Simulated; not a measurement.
# CdF₂: zone-centre modes as displacements

A single layer of CdF₂ with a hexagonal cell, 1.9 Å from its lowest to its highest nuclei, with a = 3.439 Å in the plane. The arrows show how the atoms move in three of the vibrations at the zone centre; half a period later all arrows turn round. Modes computed with LDA by linear response (a plane-wave cutoff of 420 eV and 12 × 12 × 1 k-points).

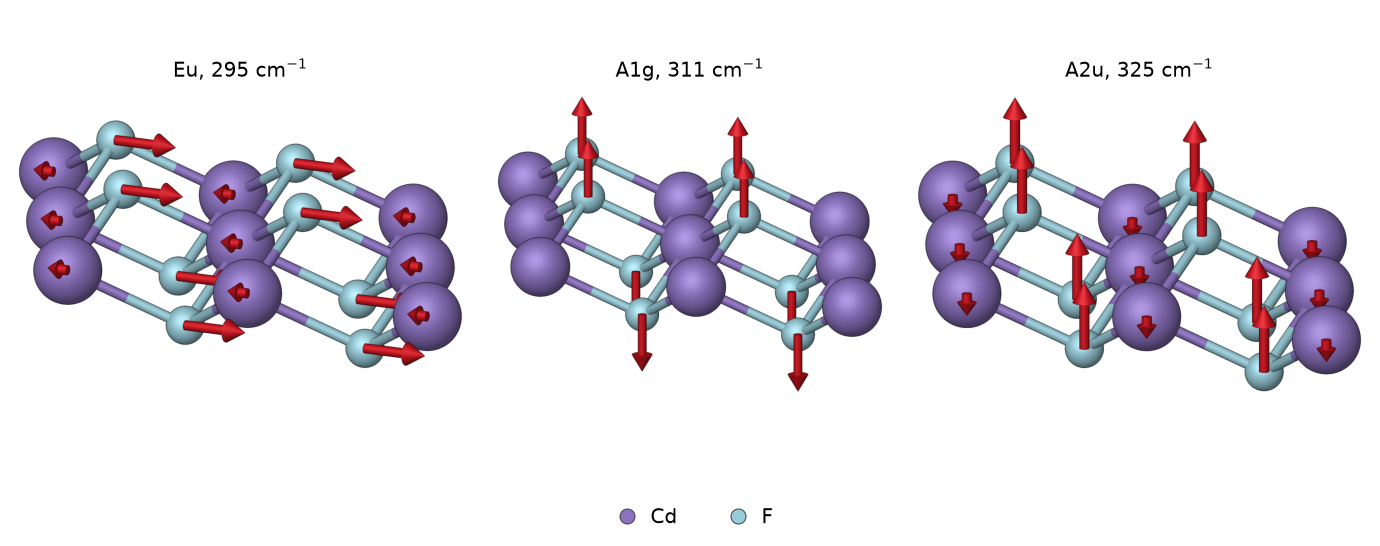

The Eu mode at 295 cm⁻¹ is twofold, so the motion can also point elsewhere; in it F has 75 % of the kinetic energy. The A1g mode at 311 cm⁻¹: the Cd atom stays at rest and the F atoms move. It is seen in Raman scattering. The A2u mode at 325 cm⁻¹: F has 75 % of the kinetic energy. It absorbs infrared light.

Away from the zone centre this structure has imaginary frequencies with LDA, so it isn't stable at this level.

Measured cost: 2.5 min on 8 threads of Intel Xeon Platinum 8488C (Sapphire Rapids), shared host (DFPT phonons and Raman tensors, LDA, CdF2, 3 atoms, k-mesh 12×12×1, cutoff 420 eV).
